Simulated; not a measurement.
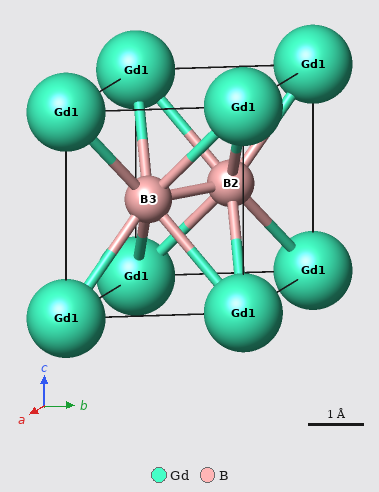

Figure 1. The structure as given in the input (ball-and-stick view of the cell of the calculation, seen slightly off an axis; atoms are numbered from 1 in the order of the input).

**GdB2: geometry relaxation (part 1 of 2)**

The run: geometry relaxation of GdB2 (P6/mmm, 3 atoms in the cell). Method and program: DFT PBE, spin-orbit coupling, plane waves, PAW.

It belongs to a series of runs on one base structure; here: volume 12.379 Å³/atom. Figures and captions count atoms from 1; the log counts them from 0 in places.

**Output**
```
Gd: projections on atomic orbitals take those of the free atom [Kr 4d10] 4f7 5s2 5p6 5d1 6s2, of charge +0.00 (hamiltonian.pseudopotentials.projection_atoms); the dataset's partial waves leave at most 3.2e-4 of an orbital's norm unspanned inside its sphere
band count auto-derived: 38, from the close of a first SCF at 32 (N_el = 24.0; filled up to band 24; 32 by the electrons, moments and atoms)
Engine: dft, aarch64-unknown-linux-gnu
Pseudopotentials: kind: paw_fr
Pseudopotential: Gd, paw_fr, valence charge 18, recommended cutoff 420 eV (normal), Gd.paw#standard-fr
Pseudopotential: B, paw_fr, valence charge 3, recommended cutoff 420 eV (normal), B.paw#standard-fr
Functional definition: PBE
  parameter kappa = 0.804
  parameter beta = 0.06672455060314922
  exchange = pbe_x(kappa = kappa, mu = beta*pi^2/3)
  correlation = pbe_c(beta = beta)
Crystal: 3 atoms, lattice volume = 37.137 Å³
Basis set: ecut = 420 eV, 733 PW (Γ), exchange–correlation on 48×48×54 points (8 copies of the dense FFT grid, shifted against one another)
Bands: 32, of which v1, the nominal top of the filled ones, is band 24 counted from 1 (23 counted from 0)
Symmetry: 12 space group operations + 12 with time reversal
Magnetic group: BNS 191.240 (UNI 1470), of the structure as read, at distance tolerance 3.3e-5 Å
k-points: 95 of 1152 (time reversal used)
Projection manifold: j_resolved (fully-relativistic pseudo-atomic orbitals)
Non-local potential: Gd, projectors of the file, l = 0: 3, l = 1: 4, l = 2: 4, l = 3: 6
Non-local potential: B, projectors of the file, l = 0: 2, l = 1: 4, l = 2: 2
PAW form: soft (Blöchl's): semilocal exchange-correlation on the pseudo side does not see the compensation charge
PAW one-centre angular grid: Gd, 590 points (default); XC on 64 Gauss nodes
PAW one-centre angular grid: B, 110 points (default); XC on 64 Gauss nodes
Initial density: superposition of atomic densities (chi_scale 0.1, normalization cell, long waves kept (reshape's long-wave potential 0.00 eV rms))
Starting moments: Σ|m| = 7.33 μB on 1 of 3 sites
Initial wavefunctions: pseudopotential atomic-orbital guess
Functional: x = pbe(κ = 0.804, μ = 0.2195149727645171), c = pbe(β = 0.06672455060314922)
SCF iter   1: F=—  HF=-9655.182518 eV  |F-HF|=—  |Δ(HF+E_count)|=         —  Δρ=3.56e-1  dr2=1.69e1  dr2_m=1.08e1  ethr=3.10e-3  |M|=6.56e0 ∫|m|=6.70e0 μB  |m|>n=0.0e0 m-floor=0.0e0 τ_xc=0.0e0 mc-row=0.0e0  β_m=0.30  ⟨swp⟩=4.8  Hψ=15331  notcnv=0  defer=6
preconditioner: auto → none  [metal: Δε(μ)=0.003 eV  Ē_g=10.147 eV  σ=0.050 eV  W_gap=0.03  n_scr=8 (ndim 8)  ℏωp=28.6 eV  f_vac=0.000  D(μ)=4.88/eV (n_scr^D=72)  sad-step TF]
SCF iter   2: F=—  HF=-9654.849273 eV  |F-HF|=—  |Δ(HF+E_count)|=   3.33e-1  Δρ=3.29e-1  dr2=1.22e0  dr2_m=9.19e0  ethr=3.10e-3  |M|=7.01e0 ∫|m|=7.04e0 μB  |m|>n=0.0e0 m-floor=0.0e0 τ_xc=1.5e-3 mc-row=0.0e0  β_m=1.00  ⟨swp⟩=5.2  Hψ=9977  notcnv=0  defer=128
SCF iter   3: F=—  HF=-9653.574480 eV  |F-HF|=—  |Δ(HF+E_count)|=    1.27e0  Δρ=8.25e-2  dr2=5.56e-1  dr2_m=5.80e-1  ethr=3.10e-3  |M|=7.12e0 ∫|m|=7.18e0 μB  |m|>n=0.0e0 m-floor=0.0e0 τ_xc=1.4e-3 mc-row=0.0e0  β_m=1.00  ⟨swp⟩=4.8  Hψ=8093  notcnv=0  defer=230
SCF iter   4: F=—  HF=-9653.932650 eV  |F-HF|=—  |Δ(HF+E_count)|=   3.58e-1  Δρ=2.32e-2  dr2=1.62e-1  dr2_m=1.23e-3  ethr=2.32e-3  |M|=7.12e0 ∫|m|=7.20e0 μB  |m|>n=0.0e0 m-floor=0.0e0 τ_xc=1.3e-3 mc-row=0.0e0  β_m=1.00  ⟨swp⟩=3.5  Hψ=5889  notcnv=0  defer=220
SCF iter   5: F=—  HF=-9654.746538 eV  |F-HF|=—  |Δ(HF+E_count)|=   8.14e-1  Δρ=5.39e-3  dr2=2.72e-2  dr2_m=6.49e-4  ethr=6.76e-4  |M|=7.13e0 ∫|m|=7.19e0 μB  |m|>n=0.0e0 m-floor=0.0e0 τ_xc=1.3e-3 mc-row=0.0e0  β_m=0.30  ⟨swp⟩=3.6  Hψ=6226  notcnv=0  defer=221
Mixer restart at iter 5: flushing history
spin-set hold released at iteration 5 (site moments contracting): the magnetisation degrees of freedom join the quasi-Newton model from the next iteration; the mixer history was flushed
SCF iter   6: F=—  HF=-9655.185785 eV  |F-HF|=—  |Δ(HF+E_count)|=   4.39e-1  Δρ=2.54e-3  dr2=1.17e-3  dr2_m=2.83e-4  ethr=1.13e-4  |M|=7.13e0 ∫|m|=7.20e0 μB  |m|>n=0.0e0 m-floor=0.0e0 τ_xc=1.2e-3 mc-row=0.0e0  β_m=0.65  ⟨swp⟩=3.4  Hψ=7221  notcnv=0  defer=201
SCF iter   7: F=—  HF=-9655.706625 eV  |F-HF|=—  |Δ(HF+E_count)|=   5.21e-1  Δρ=1.96e-2  dr2=2.66e-1  dr2_m=7.59e-4  ethr=4.87e-6  |M|=7.12e0 ∫|m|=7.19e0 μB  |m|>n=0.0e0 m-floor=0.0e0 τ_xc=1.1e-3 mc-row=0.0e0  β_m=0.46  ⟨swp⟩=6.6  Hψ=12147  notcnv=0  defer=223
SCF iter   8: F=—  HF=-9655.625864 eV  |F-HF|=—  |Δ(HF+E_count)|=   8.08e-2  Δρ=1.11e-3  dr2=4.17e-5  dr2_m=1.06e-4  ethr=4.87e-6  |M|=7.14e0 ∫|m|=7.20e0 μB  |m|>n=0.0e0 m-floor=0.0e0 τ_xc=1.1e-3 mc-row=0.0e0  β_m=0.50  ⟨swp⟩=5.8  Hψ=11437  notcnv=0  defer=228
SCF iter   9: F=—  HF=-9655.626165 eV  |F-HF|=—  |Δ(HF+E_count)|=   3.01e-4  Δρ=5.90e-4  dr2=7.02e-6  dr2_m=3.02e-5  ethr=1.74e-7  |M|=7.14e0 ∫|m|=7.20e0 μB  |m|>n=0.0e0 m-floor=0.0e0 τ_xc=1.1e-3 mc-row=0.0e0  β_m=0.75  ⟨swp⟩=2.6  Hψ=5692  notcnv=0  defer=216
SCF iter  10: F=—  HF=-9655.626183 eV  |F-HF|=—  |Δ(HF+E_count)|=   1.78e-5  Δρ=6.05e-5  dr2=1.43e-6  dr2_m=3.59e-7  ethr=2.92e-8  |M|=7.13e0 ∫|m|=7.20e0 μB  |m|>n=0.0e0 m-floor=0.0e0 τ_xc=1.1e-3 mc-row=0.0e0  β_m=0.79  ⟨swp⟩=2.9  Hψ=5601  notcnv=0  defer=216
SCF iter  11: F=—  HF=-9655.626184 eV  |F-HF|=—  |Δ(HF+E_count)|=   8.21e-7  Δρ=2.95e-5  dr2=1.87e-7  dr2_m=8.23e-8  ethr=5.97e-9  |M|=7.13e0 ∫|m|=7.20e0 μB  |m|>n=0.0e0 m-floor=0.0e0 τ_xc=1.1e-3 mc-row=0.0e0  β_m=0.74  ⟨swp⟩=2.1  Hψ=4770  notcnv=0  defer=216
SCF iter  12: F=-9655.626184 eV  HF=-9655.626184 eV  |F-HF|=2.66e-8  |Δ(HF+E_count)|=   1.40e-7  Δρ=1.76e-5  dr2=2.67e-8  dr2_m=2.83e-8  ethr=4.17e-10  |M|=7.13e0 ∫|m|=7.20e0 μB  |m|>n=0.0e0 m-floor=0.0e0 τ_xc=1.1e-3 mc-row=0.0e0  ⟨swp⟩=14.2  Hψ=19555  notcnv=0
SCF 1, on 32 bands, converged in 12 iterations: F = -9655.626184 eV; the run's SCF on all bands comes behind
  greatest PAW one-centre occupation: 0.988 electrons in one spin orbital (limit 2), on the Gd atom at site 0 (counted from 0), in its partial waves of l = 0
Bands: 38, of which v1, the nominal top of the filled ones, is band 24 counted from 1 (23 counted from 0)
Projection manifold: j_resolved (fully-relativistic pseudo-atomic orbitals)
Initial density: handed on by an earlier stage of this run
Starting moments: Σ|m| = 7.33 μB on 1 of 3 sites; this step starts from the density that it was given
iter 1 solved again at ethr=1.59e-8 eV; its pass at ethr=3.10e-3 eV (dr2=3.83e-6 eV) is discarded
SCF iter   1: F=—  HF=-9655.626184 eV  |F-HF|=—  |Δ(HF+E_count)|=         —  Δρ=1.76e-5  dr2=2.56e-8  dr2_m=2.83e-8  ethr=1.59e-8  |M|=7.13e0 ∫|m|=7.20e0 μB  |m|>n=0.0e0 m-floor=0.0e0 τ_xc=1.1e-3 mc-row=0.0e0  β_m=0.30  ⟨swp⟩=4.1  Hψ=29635  notcnv=0
preconditioner: auto → none  [metal: Δε(μ)=0.019 eV  Ē_g=11.321 eV  σ=0.050 eV  W_gap=0.21  n_scr=8 (ndim 8)  ℏωp=28.6 eV  f_vac=0.000  D(μ)=1.39/eV (n_scr^D=8)]
SCF iter   2: F=-9655.626184 eV  HF=-9655.626184 eV  |F-HF|=4.29e-8  |Δ(HF+E_count)|=   2.93e-8  Δρ=1.47e-5  dr2=3.81e-9  dr2_m=1.95e-8  ethr=1.07e-10  |M|=7.13e0 ∫|m|=7.20e0 μB  |m|>n=0.0e0 m-floor=0.0e0 τ_xc=1.1e-3 mc-row=0.0e0  ⟨swp⟩=8.2  Hψ=16820  notcnv=0
SCF 2 converged in 2 iterations: F = -9655.626184 eV  dr2 = 3.81e-9
relax step   1: F+E_penalty+E_count = -9655.62618396 eV  Δ(F+E_penalty+E_count) = +0.000e0 eV  max|allowed force component| = 2.592e-16 eV/Å  Δτ_max = 0.0000 Å  P = -0.001 GPa  Ω = 37.137 Å³  fix = [volume]  reactions: volume -0.001 GPa  (14 SCF iters, dr2 threshold 1.00e-7 eV, accepted)
Projection manifold: j_resolved (fully-relativistic pseudo-atomic orbitals)
Initial wavefunctions: those handed on with the density
iter 1 solved again at ethr=2.27e-9 eV; its pass at ethr=3.10e-3 eV (dr2=5.45e-7 eV) is discarded
SCF iter   1: F=—  HF=-9655.626184 eV  |F-HF|=—  |Δ(HF+E_count)|=         —  Δρ=2.70e-4  dr2=8.46e-7  dr2_m=6.23e-6  ethr=2.27e-9  |M|=7.13e0 ∫|m|=7.20e0 μB  |m|>n=0.0e0 m-floor=0.0e0 τ_xc=1.1e-3 mc-row=0.0e0  β_m=0.30  ⟨swp⟩=3.0  Hψ=16806  notcnv=0
preconditioner: auto → none  [metal: Δε(μ)=0.016 eV  Ē_g=11.320 eV  σ=0.050 eV  W_gap=0.17  n_scr=8 (ndim 8)  ℏωp=28.6 eV  f_vac=0.000  D(μ)=1.42/eV (n_scr^D=8)]
SCF iter   2: F=—  HF=-9655.626185 eV  |F-HF|=—  |Δ(HF+E_count)|=   1.57e-6  Δρ=1.96e-4  dr2=3.43e-7  dr2_m=3.28e-6  ethr=2.27e-9  |M|=7.13e0 ∫|m|=7.20e0 μB  |m|>n=0.0e0 m-floor=0.0e0 τ_xc=1.1e-3 mc-row=0.0e0  β_m=0.65  ⟨swp⟩=2.2  Hψ=4888  notcnv=0
SCF iter   3: F=—  HF=-9655.626187 eV  |F-HF|=—  |Δ(HF+E_count)|=   1.93e-6  Δρ=8.52e-6  dr2=3.89e-8  dr2_m=6.21e-9  ethr=1.43e-9  |M|=7.13e0 ∫|m|=7.20e0 μB  |m|>n=0.0e0 m-floor=0.0e0 τ_xc=1.1e-3 mc-row=0.0e0  β_m=0.59  ⟨swp⟩=2.0  Hψ=5886  notcnv=0
SCF iter   4: F=-9655.626187 eV  HF=-9655.626187 eV  |F-HF|=1.07e-9  |Δ(HF+E_count)|=   9.23e-9  Δρ=3.10e-6  dr2=2.76e-9  dr2_m=8.29e-10  ethr=1.05e-10  |M|=7.13e0 ∫|m|=7.20e0 μB  |m|>n=0.0e0 m-floor=0.0e0 τ_xc=1.1e-3 mc-row=0.0e0  ⟨swp⟩=8.1  Hψ=18021  notcnv=0
SCF 3 converged in 4 iterations: F = -9655.626187 eV  dr2 = 2.76e-9
relax step   2: F+E_penalty+E_count = -9655.62618736 eV  Δ(F+E_penalty+E_count) = -3.405e-6 eV  max|allowed force component| = 4.310e-16 eV/Å  Δτ_max = 0.0000 Å  P = -0.009 GPa  Ω = 37.137 Å³  energy of the carried Pulay correction = -3.408e-6 eV  fix = [volume]  reactions: volume -0.009 GPa  (4 SCF iters, dr2 threshold 2.51e-8 eV, accepted)
Projection manifold: j_resolved (fully-relativistic pseudo-atomic orbitals)
Initial wavefunctions: pseudopotential atomic-orbital guess (no wavefunctions were taken with the density)
iter 1 solved again at ethr=1.70e-8 eV; its pass at ethr=3.10e-3 eV (dr2=4.07e-6 eV) is discarded
SCF iter   1: F=—  HF=-9655.626188 eV  |F-HF|=—  |Δ(HF+E_count)|=         —  Δρ=3.04e-6  dr2=2.57e-9  dr2_m=7.98e-10  ethr=1.70e-8  |M|=7.13e0 ∫|m|=7.20e0 μB  |m|>n=0.0e0 m-floor=0.0e0 τ_xc=1.1e-3 mc-row=0.0e0  β_m=0.30  ⟨swp⟩=4.1  Hψ=29653  notcnv=0
preconditioner: auto → none  [metal: Δε(μ)=0.016 eV  Ē_g=11.320 eV  σ=0.050 eV  W_gap=0.18  n_scr=8 (ndim 8)  ℏωp=28.6 eV  f_vac=0.000  D(μ)=1.42/eV (n_scr^D=8)]
SCF iter   2: F=—  HF=-9655.626188 eV  |F-HF|=—  |Δ(HF+E_count)|=   7.59e-8  Δρ=2.33e-6  dr2=3.49e-10  dr2_m=4.68e-10  ethr=2.50e-12  |M|=7.13e0 ∫|m|=7.20e0 μB  |m|>n=0.0e0 m-floor=0.0e0 τ_xc=1.1e-3 mc-row=0.0e0  β_m=0.44  ⟨swp⟩=6.6  Hψ=20307  notcnv=0
SCF iter   3: F=-9655.626188 eV  HF=-9655.626188 eV  |F-HF|=2.75e-10  |Δ(HF+E_count)|=  8.42e-10  Δρ=1.25e-6  dr2=3.77e-11  dr2_m=1.35e-10  ethr=1.46e-12  |M|=7.13e0 ∫|m|=7.20e0 μB  |m|>n=0.0e0 m-floor=0.0e0 τ_xc=1.1e-3 mc-row=0.0e0  ⟨swp⟩=4.6  Hψ=10877  notcnv=0
SCF 4 converged in 3 iterations: F = -9655.626188 eV  dr2 = 3.77e-11
relax step   3: F+E_penalty+E_count = -9655.62618809 eV  Δ(F+E_penalty+E_count) = -7.254e-7 eV  max|allowed force component| = 3.331e-16 eV/Å  Δτ_max = 0.0000 Å  P = -0.009 GPa  Ω = 37.137 Å³  fix = [volume]  reactions: volume -0.009 GPa  stress off target by 3.49e-2 GPa on what of the cell is left free  SCF on the basis re-selected at this cell (its energy is not comparable with the rows above)  (3 SCF iters)
```

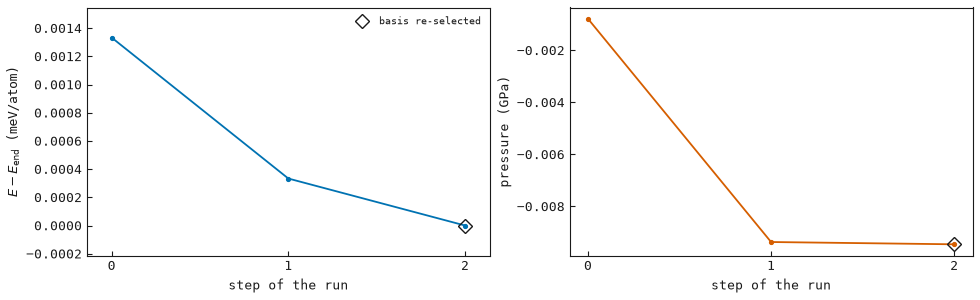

Figure 2. Progress of the relaxation, step by step (the first geometry is step 0 here and step 1 in the log). The atoms keep their places relative to the cell (all moves are under 0.005 Å). The space group stays P6/mmm (No. 191). After 1 geometry step the energy has fallen by next to nothing (0.0 meV per atom). All forces vanish by symmetry, so only the cell relaxes. Pressure: 0.00 GPa at the start and −0.01 GPa at the end. A last SCF at the same geometry on a re-selected plane-wave basis shifts the energy by next to nothing (0.0 meV per atom). (Atoms are counted from 1 in the order of the input.)

The PBE fixed-volume relaxation with spin-orbit coupling behind this (3 atoms in its input) took 45 s (wall time) on 4 threads of Arm Neoverse V1, with a peak memory of 0.69 GiB. Command: `dft run input.yaml --threads 4 --pin off --max-ram 8192MiB --backend cpu --events-out ev --progress --plain --runs-dir out`. The host was shared, and the program was a development build.
